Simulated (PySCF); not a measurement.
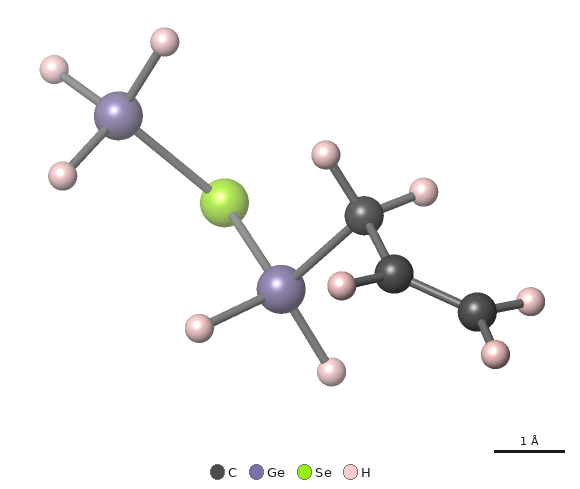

This is the input geometry for a relaxation of C$_{3}$H$_{10}$Ge$_{2}$Se. The picture is a ball-and-stick view, seen from a free direction.

The start comes from GFN2-xTB.

Level of theory: PySCF 2.14.0, density-fitted response routines, PBE0-D3(BJ)/def2-SVP geometry optimisation, gas phase.

```xyz
16

C    -3.2157    0.4237    0.2238
C    -1.9653    0.3055    0.6353
C    -0.9154   -0.4674   -0.0748
Ge    0.3148    0.7857   -1.0303
Se    2.0781   -0.3155   -2.1424
Ge    3.2932   -0.8224   -0.2311
H    -3.9395    1.0059    0.7677
H    -3.5662   -0.0631   -0.6719
H    -1.6416    0.8087    1.5384
H    -0.3258   -1.0563    0.6315
H    -1.3530   -1.1442   -0.8100
H    -0.4196    1.5785   -2.0894
H     0.9001    1.8014   -0.0629
H     4.6645   -1.2463   -0.6605
H     2.6728   -1.9437    0.5596
H     3.4033    0.3674    0.6848
```

Where does the relaxation end?

Answer. The largest moves after the best rigid fit, 0.27 Å, are those of H15 and H16. By element the largest moves are H 0.27 Å, C 0.06 Å, Ge 0.06 Å, Se 0.03 Å. Among the contacts that change: Ge6–H14 1.498 → 1.537 Å, Se5–Ge6 2.321 → 2.352 Å, C3–Ge4 1.999 → 1.970 Å, Ge4–H12 1.513 → 1.539 Å. Among the angles between lasting bonds that change: H12–Ge4–H13 106.4° → 110.6°. After 9 geometry steps the energy has fallen by 10.9 kJ/mol.

Step by step:

```tsv
step	E − E(0), kJ/mol
0	0.00
1	-9.59
2	-8.88
3	-10.65
4	-10.71
5	-10.74
6	-10.80
7	-10.87
8	-10.91
9	-10.95
```

Final geometry:

```xyz
16

C    -3.2134    0.4463    0.2249
C    -1.9590    0.2430    0.6392
C    -0.9088   -0.4920   -0.1186
Ge    0.2854    0.7918   -1.0159
Se    2.0569   -0.3138   -2.1192
Ge    3.3156   -0.7871   -0.1897
H    -3.9218    1.0269    0.8208
H    -3.5769    0.0355   -0.7229
H    -1.6457    0.6815    1.5955
H    -0.2869   -1.1217    0.5367
H    -1.3349   -1.1343   -0.9043
H    -0.4839    1.5398   -2.1187
H     0.8679    1.7873    0.0091
H     4.6228   -1.4260   -0.6842
H     2.5644   -1.7709    0.7291
H     3.6031    0.5115    0.5859
```

The end point in the same view:

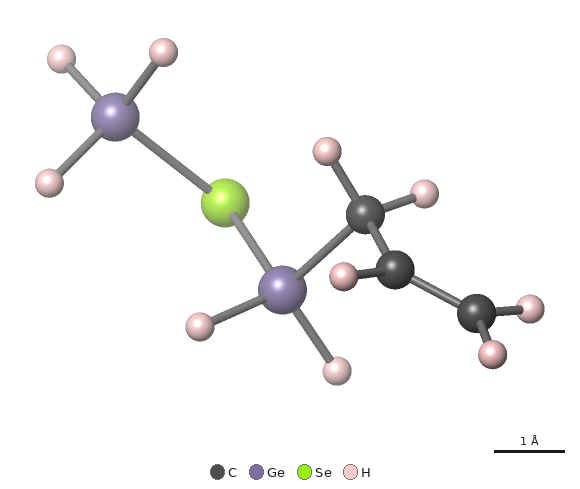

Cost: the PBE0-D3(BJ)/def2-SVP geometry optimisation behind this (16 atoms in its input) took 5.3 min of wall time on one thread (processor not recorded).
